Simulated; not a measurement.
## Geometry relaxation of B (part 1 of 3)

B (2 atoms in the cell), computed with DFT, PBE, PAW with the program's default frozen-core files, scalar-relativistic, no spin polarisation.

The structure was built on a prototype by a generator; it need not be a known phase. Its volume is 0.80 times that of the source entry. It belongs to a series of runs on one base structure; here: beta_tin relaxed under pressure, PAW files. Figures and captions count atoms from 1; the log counts them from 0 in places.

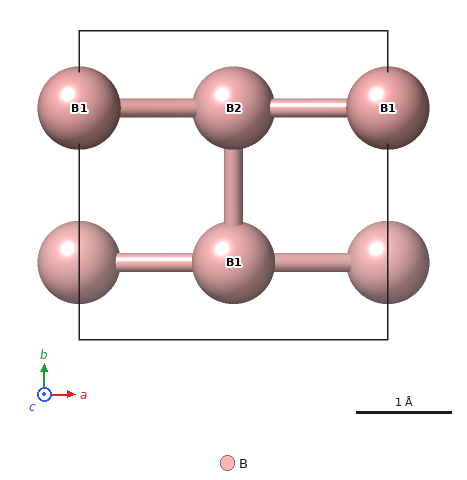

The starting structure (ball-and-stick view of the cell 2 times as large as that of the calculation, set on its symmetry axes, along the c axis; atoms are numbered from 1 in the order of the input).

### Results in brief

| quantity | value |
| --- | --- |
| outcome | converged |
| space group (tolerance 0.01 Å) | I4₁/amd (141) |
| electrons treated | 6 |
| free energy | −308.7828 eV |
| Fermi energy | 15.942 eV |
| pressure | 100.00 GPa |
| final volume | 10.19 Å³ |
| largest force (length of the vector) at the end | under 0.001 eV/Å |
| final cell | a = 2.675 Å, b = 2.675 Å, c = 2.675 Å, α = 94.85°, β = 94.85°, γ = 146.20° |
| hardware | 1 thread of Intel Xeon (Sapphire Rapids), 64 GiB of memory available, shared host |
| wall time | 59 s |
| peak memory | 0.45 GiB |

### Notes

The cell was relaxed to the target pressure of the input; what is minimised is then the enthalpy E + pV.

### The input
```yaml
crystal:
  lattice:
    - [-1.6248924708, 1.6248924708, 0.8936908589]
    - [1.6248924708, -1.6248924708, 0.8936908589]
    - [1.6248924708, 1.6248924708, -0.8936908589]
  atoms:
    - { symbol: B, position: [-0.375, -0.125, -0.25] }
    - { symbol: B, position: [0.375, 0.125, 0.25] }
kpoints:
  mp_grid: { grid: [23, 23, 23] }
scf:
  occupations: { method: fermi_dirac, width: 0.08 }
hamiltonian:
  xc: pbe
  pseudopotentials: { kind: paw }
output:
  forces: true
  stress: true
  eigenvalues: true
relax:
  f_tol: 0.005
  max_steps: 40
  cell: { p_target: 100.0, stress_tol: 0.05 }
```

Run as:
```bash
dft run input.yaml --threads 1 --pin off --max-ram 3584MiB --backend cpu --events-out ev --progress --plain --runs-dir out
```

### Output
```
Engine: dft, x86_64-unknown-linux-gnu
Pseudopotentials: kind: paw
Pseudopotential: B, paw, valence charge 3, recommended cutoff 420 eV (normal), B.paw
Functional definition: PBE
  parameter kappa = 0.804
  parameter beta = 0.06672455060314922
  exchange = pbe_x(kappa = kappa, mu = beta*pi^2/3)
  correlation = pbe_c(beta = beta)
Crystal: 2 atoms, lattice volume = 9.438 Å³
Basis set: ecut = 420 eV, 183 PW (Γ), exchange–correlation on 36×36×36 points (8 copies of the dense FFT grid, shifted against one another)
Bands: 7, of which v1, the nominal top of the filled ones, is band 3 counted from 1 (2 counted from 0)
Symmetry: 16 space group operations
Space group: I41/amd (ITA 141), of the structure as read, at distance tolerance 2.1e-5 Å
k-points: 936 of 12167
Non-local potential: B, projectors of the file, l = 0: 2, l = 1: 2, l = 2: 1
PAW form: soft (Blöchl's): semilocal exchange-correlation on the pseudo side does not see the compensation charge
PAW one-centre angular grid: B, 110 points (default); XC on 64 Gauss nodes
Initial density: superposition of atomic densities (neutral atoms: chi_scale 0, normalization atom), corrected by the library's trained network
Initial wavefunctions: pseudopotential atomic-orbital guess
Functional: x = pbe(κ = 0.804, μ = 0.2195149727645171), c = pbe(β = 0.06672455060314922)
SCF iter   1: F=—  HF=-307.708995 eV  |F-HF|=—  |Δ(HF+E_count)|=         —  Δρ=7.24e-3  dr2=2.56e-3  ethr=1.77e-3  ⟨swp⟩=4.7  Hψ=45242  notcnv=0
preconditioner: auto → none  [metal: Δε(μ)=0.004 eV  Ē_g=18.339 eV  σ=0.080 eV  W_gap=0.01  n_scr=0 (ndim 8)  ℏωp=29.6 eV  f_vac=0.000  D(μ)=0.74/eV (n_scr^D=4)]
SCF iter   2: F=—  HF=-307.708330 eV  |F-HF|=—  |Δ(HF+E_count)|=   6.66e-4  Δρ=3.32e-3  dr2=5.15e-4  ethr=4.27e-5  ⟨swp⟩=1.0  Hψ=14040  notcnv=0
SCF iter   3: F=—  HF=-307.708206 eV  |F-HF|=—  |Δ(HF+E_count)|=   1.24e-4  Δρ=1.22e-4  dr2=3.48e-7  ethr=8.59e-6  ⟨swp⟩=1.7  Hψ=8411  notcnv=0
SCF iter   4: F=—  HF=-307.708203 eV  |F-HF|=—  |Δ(HF+E_count)|=   2.81e-6  Δρ=1.97e-5  dr2=9.07e-9  ethr=5.80e-9  ⟨swp⟩=1.8  Hψ=8004  notcnv=0
iter 5 did not close the SCF: its close was put off for the readings that it lacked (scf_convergence_deferred on its scf_iter line)
SCF iter   5: F=-307.708203 eV  HF=-307.708203 eV  |F-HF|=1.52e-11  |Δ(HF+E_count)|=   4.78e-9  Δρ=1.64e-6  dr2=1.01e-10  ethr=1.51e-10  ⟨swp⟩=1.1  Hψ=6589  notcnv=0
SCF iter   6: F=-307.708203 eV  HF=-307.708203 eV  |F-HF|=5.68e-14  |Δ(HF+E_count)|=  6.25e-13  Δρ=1.62e-7  dr2=9.58e-13  ethr=1.68e-12  ⟨swp⟩=1.3  Hψ=19912  notcnv=0
SCF 1 converged in 6 iterations: F = -307.708203 eV  dr2 = 9.58e-13
  greatest PAW one-centre occupation: 0.594 electrons in one spin orbital (limit 2), on the B atom at site 1 (counted from 0), in its partial waves of l = 0
relax step   1: F+E_penalty+E_count = -307.70820296 eV  Δ(F+E_penalty+E_count) = +0.000e0 eV  max|allowed force component| = 1.110e-16 eV/Å  Δτ_max = 0.0000 Å  P = +143.018 GPa  Ω = 9.438 Å³  (6 SCF iters, dr2 threshold 1.00e-7 eV, accepted)
Crystal: 2 atoms, lattice volume = 9.815 Å³
Initial density: handed on by an earlier stage of this run
Initial wavefunctions: those handed on with the density
iter 1 solved again at ethr=1.73e-4 eV; its pass at ethr=3.10e-3 eV (dr2=1.04e-2 eV) is discarded
SCF iter   1: F=—  HF=-308.151161 eV  |F-HF|=—  |Δ(HF+E_count)|=         —  Δρ=1.42e-2  dr2=1.04e-2  ethr=1.73e-4  ⟨swp⟩=1.0  Hψ=60044  notcnv=0
preconditioner: auto → none  [metal: Δε(μ)=0.003 eV  Ē_g=17.933 eV  σ=0.080 eV  W_gap=0.01  n_scr=0 (ndim 8)  ℏωp=29.0 eV  f_vac=0.000  D(μ)=0.72/eV (n_scr^D=4)]
SCF iter   2: F=—  HF=-308.148353 eV  |F-HF|=—  |Δ(HF+E_count)|=   2.81e-3  Δρ=6.00e-3  dr2=1.84e-3  ethr=1.73e-4  ⟨swp⟩=1.0  Hψ=6552  notcnv=0
SCF iter   3: F=—  HF=-308.147763 eV  |F-HF|=—  |Δ(HF+E_count)|=   5.90e-4  Δρ=1.73e-4  dr2=8.68e-7  ethr=3.06e-5  ⟨swp⟩=1.0  Hψ=6552  notcnv=0
SCF iter   4: F=—  HF=-308.147759 eV  |F-HF|=—  |Δ(HF+E_count)|=   4.37e-6  Δρ=1.29e-5  dr2=4.75e-9  ethr=3.33e-9  ⟨swp⟩=5.4  Hψ=33223  notcnv=0
SCF iter   5: F=-308.147759 eV  HF=-308.147759 eV  |F-HF|=7.96e-13  |Δ(HF+E_count)|=   1.33e-9  Δρ=7.24e-7  dr2=1.67e-11  ethr=7.91e-11  ⟨swp⟩=1.7  Hψ=16929  notcnv=0
SCF 2 converged in 5 iterations: F = -308.147759 eV  dr2 = 1.67e-11
  greatest PAW one-centre occupation: 0.584 electrons in one spin orbital (limit 2), on the B atom at site 1 (counted from 0), in its partial waves of l = 0
relax step   2: F+E_penalty+E_count = -308.14775868 eV  Δ(F+E_penalty+E_count) = -4.396e-1 eV  max|allowed force component| = 2.776e-17 eV/Å  Δτ_max = 0.0000 Å  P = +115.484 GPa  Ω = 9.815 Å³  energy of the carried Pulay correction = -1.477e-3 eV  (5 SCF iters, dr2 threshold 2.00e-7 eV, accepted)
Crystal: 2 atoms, lattice volume = 10.056 Å³
Basis set: ecut = 420 eV, 203 PW (Γ), exchange–correlation on 36×36×36 points (8 copies of the dense FFT grid, shifted against one another)
iter 1 solved again at ethr=8.07e-4 eV; its pass at ethr=3.10e-3 eV (dr2=4.84e-2 eV) is discarded
SCF iter   1: F=—  HF=-308.567890 eV  |F-HF|=—  |Δ(HF+E_count)|=         —  Δρ=3.00e-2  dr2=4.87e-2  ethr=8.07e-4  ⟨swp⟩=1.0  Hψ=62401  notcnv=0
preconditioner: auto → none  [metal: Δε(μ)=0.002 eV  Ē_g=17.721 eV  σ=0.080 eV  W_gap=0.01  n_scr=0 (ndim 8)  ℏωp=28.7 eV  f_vac=0.000  D(μ)=0.50/eV (n_scr^D=4)]
SCF iter   2: F=—  HF=-308.554591 eV  |F-HF|=—  |Δ(HF+E_count)|=   1.33e-2  Δρ=1.27e-2  dr2=8.60e-3  ethr=8.07e-4  ⟨swp⟩=1.0  Hψ=6552  notcnv=0
SCF iter   3: F=—  HF=-308.551799 eV  |F-HF|=—  |Δ(HF+E_count)|=   2.79e-3  Δρ=2.99e-4  dr2=3.25e-6  ethr=1.43e-4  ⟨swp⟩=1.0  Hψ=6561  notcnv=0
SCF iter   4: F=—  HF=-308.551798 eV  |F-HF|=—  |Δ(HF+E_count)|=   7.41e-7  Δρ=3.94e-5  dr2=4.82e-8  ethr=3.33e-9  ⟨swp⟩=6.5  Hψ=35837  notcnv=0
SCF iter   5: F=-308.551798 eV  HF=-308.551798 eV  |F-HF|=2.68e-11  |Δ(HF+E_count)|=   1.49e-8  Δρ=2.79e-6  dr2=2.68e-10  ethr=8.04e-10  ⟨swp⟩=2.0  Hψ=18740  notcnv=0
SCF 3 converged in 5 iterations: F = -308.551798 eV  dr2 = 2.68e-10
  greatest PAW one-centre occupation: 0.577 electrons in one spin orbital (limit 2), on the B atom at site 1 (counted from 0), in its partial waves of l = 0
relax step   3: F+E_penalty+E_count = -308.55179801 eV  Δ(F+E_penalty+E_count) = -4.040e-1 eV  max|allowed force component| = 2.776e-17 eV/Å  Δτ_max = 0.0000 Å  P = +99.295 GPa  Ω = 10.056 Å³  energy of the carried Pulay correction = -2.670e-3 eV  (5 SCF iters, dr2 threshold 2.00e-7 eV, accepted)
Crystal: 2 atoms, lattice volume = 10.018 Å³
iter 1 solved again at ethr=7.45e-4 eV; its pass at ethr=3.10e-3 eV (dr2=4.47e-2 eV) is discarded
SCF iter   1: F=—  HF=-308.661150 eV  |F-HF|=—  |Δ(HF+E_count)|=         —  Δρ=2.87e-2  dr2=4.51e-2  ethr=7.45e-4  ⟨swp⟩=1.0  Hψ=61772  notcnv=0
preconditioner: auto → none  [metal: Δε(μ)=0.016 eV  Ē_g=17.844 eV  σ=0.080 eV  W_gap=0.05  n_scr=4 (ndim 8)  ℏωp=28.7 eV  f_vac=0.000  D(μ)=0.47/eV (n_scr^D=4)]
SCF iter   2: F=—  HF=-308.648044 eV  |F-HF|=—  |Δ(HF+E_count)|=   1.31e-2  Δρ=1.20e-2  dr2=7.78e-3  ethr=7.45e-4  ⟨swp⟩=1.0  Hψ=6552  notcnv=0
SCF iter   3: F=—  HF=-308.645343 eV  |F-HF|=—  |Δ(HF+E_count)|=   2.70e-3  Δρ=2.72e-4  dr2=2.81e-6  ethr=1.30e-4  ⟨swp⟩=1.1  Hψ=6710  notcnv=0
SCF iter   4: F=—  HF=-308.645341 eV  |F-HF|=—  |Δ(HF+E_count)|=   2.21e-6  Δρ=4.14e-5  dr2=6.72e-8  ethr=4.69e-8  ⟨swp⟩=2.0  Hψ=9311  notcnv=0
iter 5 did not close the SCF: its close was put off for the readings that it lacked (scf_convergence_deferred on its scf_iter line)
SCF iter   5: F=-308.645341 eV  HF=-308.645341 eV  |F-HF|=3.05e-11  |Δ(HF+E_count)|=   1.32e-8  Δρ=3.87e-6  dr2=5.67e-10  ethr=1.12e-9  ⟨swp⟩=1.2  Hψ=6893  notcnv=0
SCF iter   6: F=-308.645341 eV  HF=-308.645341 eV  |F-HF|=2.05e-12  |Δ(HF+E_count)|=  6.45e-11  Δρ=2.55e-7  dr2=4.27e-12  ethr=9.46e-12  ⟨swp⟩=1.3  Hψ=20788  notcnv=0
the search or the solves at the SCF's close seem to have found levels that the self-consistency loop had missed (the run counts 1). By its estimate they hold under 1e-12 electrons; where the run keeps them, the occupations were computed again with them
SCF 4 converged in 6 iterations: F = -308.645341 eV  dr2 = 4.27e-12
  greatest PAW one-centre occupation: 0.579 electrons in one spin orbital (limit 2), on the B atom at site 1 (counted from 0), in its partial waves of l = 0
relax step   4: F+E_penalty+E_count = -308.64534060 eV  Δ(F+E_penalty+E_count) = -9.354e-2 eV  max|allowed force component| = 2.776e-17 eV/Å  Δτ_max = 0.0000 Å  P = +104.689 GPa  Ω = 10.018 Å³  energy of the carried Pulay correction = -2.882e-3 eV  (6 SCF iters, dr2 threshold 2.00e-7 eV, accepted)
Crystal: 2 atoms, lattice volume = 10.186 Å³
Basis set: ecut = 420 eV, 207 PW (Γ), exchange–correlation on 36×36×36 points (8 copies of the dense FFT grid, shifted against one another)
iter 1 solved again at ethr=1.13e-4 eV; its pass at ethr=3.10e-3 eV (dr2=6.81e-3 eV) is discarded
SCF iter   1: F=—  HF=-308.766742 eV  |F-HF|=—  |Δ(HF+E_count)|=         —  Δρ=1.15e-2  dr2=6.93e-3  ethr=1.13e-4  ⟨swp⟩=1.0  Hψ=59721  notcnv=0
preconditioner: auto → none  [metal: Δε(μ)=0.006 eV  Ē_g=17.666 eV  σ=0.080 eV  W_gap=0.02  n_scr=4 (ndim 8)  ℏωp=28.5 eV  f_vac=0.000  D(μ)=0.45/eV (n_scr^D=4)]
SCF iter   2: F=—  HF=-308.764841 eV  |F-HF|=—  |Δ(HF+E_count)|=   1.90e-3  Δρ=4.86e-3  dr2=1.20e-3  ethr=1.13e-4  ⟨swp⟩=1.0  Hψ=6552  notcnv=0
SCF iter   3: F=—  HF=-308.764457 eV  |F-HF|=—  |Δ(HF+E_count)|=   3.84e-4  Δρ=1.36e-4  dr2=7.51e-7  ethr=2.00e-5  ⟨swp⟩=1.0  Hψ=6567  notcnv=0
SCF iter   4: F=—  HF=-308.764458 eV  |F-HF|=—  |Δ(HF+E_count)|=   1.26e-6  Δρ=1.11e-5  dr2=5.57e-9  ethr=1.25e-8  ⟨swp⟩=2.0  Hψ=9404  notcnv=0
iter 5 did not close the SCF: its close was put off for the readings that it lacked (scf_convergence_deferred on its scf_iter line)
SCF iter   5: F=-308.764458 eV  HF=-308.764458 eV  |F-HF|=2.56e-11  |Δ(HF+E_count)|=  8.37e-11  Δρ=1.52e-6  dr2=7.48e-11  ethr=9.29e-11  ⟨swp⟩=2.1  Hψ=9466  notcnv=0
SCF iter   6: F=-308.764458 eV  HF=-308.764458 eV  |F-HF|=5.68e-14  |Δ(HF+E_count)|=  2.69e-11  Δρ=5.22e-8  dr2=1.88e-13  ethr=1.25e-12  ⟨swp⟩=1.2  Hψ=18359  notcnv=0
SCF 5 converged in 6 iterations: F = -308.764458 eV  dr2 = 1.88e-13
  greatest PAW one-centre occupation: 0.576 electrons in one spin orbital (limit 2), on the B atom at site 1 (counted from 0), in its partial waves of l = 0
relax step   5: F+E_penalty+E_count = -308.76445832 eV  Δ(F+E_penalty+E_count) = -1.191e-1 eV  max|allowed force component| = 1.041e-17 eV/Å  Δτ_max = 0.0000 Å  P = +98.474 GPa  Ω = 10.186 Å³  energy of the carried Pulay correction = -3.585e-3 eV  (6 SCF iters, dr2 threshold 2.00e-7 eV, accepted)
Crystal: 2 atoms, lattice volume = 10.155 Å³
iter 1 solved again at ethr=7.97e-8 eV; its pass at ethr=3.10e-3 eV (dr2=4.78e-6 eV) is discarded
SCF iter   1: F=—  HF=-308.745461 eV  |F-HF|=—  |Δ(HF+E_count)|=         —  Δρ=2.89e-4  dr2=4.65e-6  ethr=7.97e-8  ⟨swp⟩=1.0  Hψ=52128  notcnv=0
preconditioner: auto → none  [metal: Δε(μ)=0.018 eV  Ē_g=17.702 eV  σ=0.080 eV  W_gap=0.05  n_scr=4 (ndim 8)  ℏωp=28.5 eV  f_vac=0.000  D(μ)=0.45/eV (n_scr^D=4)]
SCF iter   2: F=—  HF=-308.745462 eV  |F-HF|=—  |Δ(HF+E_count)|=   1.15e-6  Δρ=1.41e-4  dr2=1.03e-6  ethr=7.76e-8  ⟨swp⟩=1.0  Hψ=6552  notcnv=0
iter 3 did not close the SCF: its close was put off for the readings that it lacked (scf_convergence_deferred on its scf_iter line)
SCF iter   3: F=-308.745462 eV  HF=-308.745462 eV  |F-HF|=3.68e-10  |Δ(HF+E_count)|=   1.19e-7  Δρ=7.23e-6  dr2=1.79e-9  ethr=1.72e-8  ⟨swp⟩=1.4  Hψ=7257  notcnv=0
iter 4 did not close the SCF: its close was put off for the readings that it lacked (scf_convergence_deferred on its scf_iter line)
SCF iter   4: F=-308.745462 eV  HF=-308.745462 eV  |F-HF|=2.67e-12  |Δ(HF+E_count)|=  7.12e-10  Δρ=3.86e-7  dr2=4.19e-12  ethr=2.98e-11  ⟨swp⟩=2.0  Hψ=8650  notcnv=0
iter 5 did not close the SCF: its close was put off for the readings that it lacked (scf_convergence_deferred on its scf_iter line)
SCF iter   5: F=-308.745462 eV  HF=-308.745462 eV  |F-HF|=5.68e-14  |Δ(HF+E_count)|=  2.44e-12  Δρ=2.27e-8  dr2=1.11e-14  ethr=1.00e-12  ⟨swp⟩=1.0  Hψ=6557  notcnv=0
iter 6 did not close the SCF: its close was put off for the readings that it lacked (scf_convergence_deferred on its scf_iter line)
SCF iter   6: F=-308.745462 eV  HF=-308.745462 eV  |F-HF|=1.14e-13  |Δ(HF+E_count)|=  1.14e-13  Δρ=9.89e-10  dr2=1.95e-17  ethr=1.00e-12  ⟨swp⟩=1.0  Hψ=6552  notcnv=0
SCF iter   7: F=-308.745462 eV  HF=-308.745462 eV  |F-HF|=0.00e0  |Δ(HF+E_count)|=  1.14e-13  Δρ=8.23e-11  dr2=2.99e-19  ethr=1.00e-12  ⟨swp⟩=1.0  Hψ=16501  notcnv=0
SCF 6 converged in 7 iterations: F = -308.745462 eV  dr2 = 2.99e-19
relax step   6: F+E_penalty+E_count = -308.74546191 eV  Δ(F+E_penalty+E_count) = +1.900e-2 eV  max|allowed force component| = 6.939e-18 eV/Å  Δτ_max = 0.0000 Å  P = +100.085 GPa  Ω = 10.155 Å³  energy of the carried Pulay correction = -3.480e-3 eV  (7 SCF iters, dr2 threshold 2.00e-7 eV, accepted)
Crystal: 2 atoms, lattice volume = 10.156 Å³
iter 1 solved again at ethr=1.21e-8 eV; its pass at ethr=3.10e-3 eV (dr2=7.24e-7 eV) is discarded
SCF iter   1: F=—  HF=-308.746096 eV  |F-HF|=—  |Δ(HF+E_count)|=         —  Δρ=1.14e-4  dr2=7.57e-7  ethr=1.21e-8  ⟨swp⟩=1.0  Hψ=52113  notcnv=0
preconditioner: auto → none  [metal: Δε(μ)=0.017 eV  Ē_g=17.700 eV  σ=0.080 eV  W_gap=0.05  n_scr=4 (ndim 8)  ℏωp=28.5 eV  f_vac=0.000  D(μ)=0.45/eV (n_scr^D=4)]
SCF iter   2: F=—  HF=-308.746097 eV  |F-HF|=—  |Δ(HF+E_count)|=   1.65e-6  Δρ=4.75e-5  dr2=1.29e-7  ethr=1.21e-8  ⟨swp⟩=1.0  Hψ=6552  notcnv=0
iter 3 did not close the SCF: its close was put off for the readings that it lacked (scf_convergence_deferred on its scf_iter line)
SCF iter   3: F=-308.746097 eV  HF=-308.746097 eV  |F-HF|=2.27e-13  |Δ(HF+E_count)|=   4.82e-8  Δρ=1.15e-6  dr2=4.89e-11  ethr=2.14e-9  ⟨swp⟩=1.3  Hψ=7060  notcnv=0
iter 4 did not close the SCF: its close was put off for the readings that it lacked (scf_convergence_deferred on its scf_iter line)
SCF iter   4: F=-308.746097 eV  HF=-308.746097 eV  |F-HF|=1.71e-13  |Δ(HF+E_count)|=  6.59e-12  Δρ=1.56e-7  dr2=1.02e-12  ethr=1.00e-12  ⟨swp⟩=1.9  Hψ=8961  notcnv=0
iter 5 did not close the SCF: its close was put off for the readings that it lacked (scf_convergence_deferred on its scf_iter line)
SCF iter   5: F=-308.746097 eV  HF=-308.746097 eV  |F-HF|=5.68e-14  |Δ(HF+E_count)|=  1.71e-13  Δρ=8.83e-9  dr2=4.00e-15  ethr=1.00e-12  ⟨swp⟩=1.0  Hψ=6552  notcnv=0
iter 6 did not close the SCF: its close was put off for the readings that it lacked (scf_convergence_deferred on its scf_iter line)
SCF iter   6: F=-308.746097 eV  HF=-308.746097 eV  |F-HF|=1.14e-13  |Δ(HF+E_count)|=    0.00e0  Δρ=6.49e-10  dr2=1.94e-17  ethr=1.00e-12  ⟨swp⟩=1.0  Hψ=6552  notcnv=0
SCF iter   7: F=-308.746097 eV  HF=-308.746097 eV  |F-HF|=1.71e-13  |Δ(HF+E_count)|=  5.68e-14  Δρ=4.03e-11  dr2=6.88e-20  ethr=1.00e-12  ⟨swp⟩=1.0  Hψ=16058  notcnv=0
SCF 7 converged in 7 iterations: F = -308.746097 eV  dr2 = 6.88e-20
relax step   7: F+E_penalty+E_count = -308.74609721 eV  Δ(F+E_penalty+E_count) = -6.353e-4 eV  max|allowed force component| = 2.082e-17 eV/Å  Δτ_max = 0.0000 Å  P = +100.002 GPa  Ω = 10.156 Å³  energy of the carried Pulay correction = -3.482e-3 eV  (7 SCF iters, dr2 threshold 1.06e-7 eV, accepted)
Initial wavefunctions: pseudopotential atomic-orbital guess (no wavefunctions were taken with the density)
iter 1 solved again at ethr=3.16e-7 eV; its pass at ethr=3.10e-3 eV (dr2=1.90e-5 eV) is discarded
SCF iter   1: F=—  HF=-308.760398 eV  |F-HF|=—  |Δ(HF+E_count)|=         —  Δρ=1.21e-3  dr2=1.83e-5  ethr=3.16e-7  ⟨swp⟩=2.0  Hψ=62517  notcnv=0
preconditioner: auto → none  [metal: Δε(μ)=0.021 eV  Ē_g=17.699 eV  σ=0.080 eV  W_gap=0.06  n_scr=4 (ndim 8)  ℏωp=28.5 eV  f_vac=0.000  D(μ)=0.45/eV (n_scr^D=4)]
SCF iter   2: F=—  HF=-308.760443 eV  |F-HF|=—  |Δ(HF+E_count)|=   4.47e-5  Δρ=6.19e-4  dr2=4.71e-6  ethr=3.05e-7  ⟨swp⟩=1.1  Hψ=6795  notcnv=0
SCF iter   3: F=—  HF=-308.760459 eV  |F-HF|=—  |Δ(HF+E_count)|=   1.59e-5  Δρ=9.50e-6  dr2=2.00e-9  ethr=7.85e-8  ⟨swp⟩=2.5  Hψ=9336  notcnv=0
SCF iter   4: F=—  HF=-308.760459 eV  |F-HF|=—  |Δ(HF+E_count)|=   5.34e-8  Δρ=9.67e-7  dr2=2.01e-11  ethr=3.34e-11  ⟨swp⟩=2.2  Hψ=9499  notcnv=0
iter 5 did not close the SCF: its close was put off for the readings that it lacked (scf_convergence_deferred on its scf_iter line)
SCF iter   5: F=-308.760459 eV  HF=-308.760459 eV  |F-HF|=1.14e-13  |Δ(HF+E_count)|=  2.24e-11  Δρ=4.46e-8  dr2=4.55e-14  ethr=1.00e-12  ⟨swp⟩=1.0  Hψ=6554  notcnv=0
SCF iter   6: F=-308.760459 eV  HF=-308.760459 eV  |F-HF|=0.00e0  |Δ(HF+E_count)|=  1.14e-13  Δρ=4.87e-9  dr2=1.00e-15  ethr=1.00e-12  ⟨swp⟩=3.1  Hψ=22507  notcnv=0
SCF 8 converged in 6 iterations: F = -308.760459 eV  dr2 = 1.00e-15
```
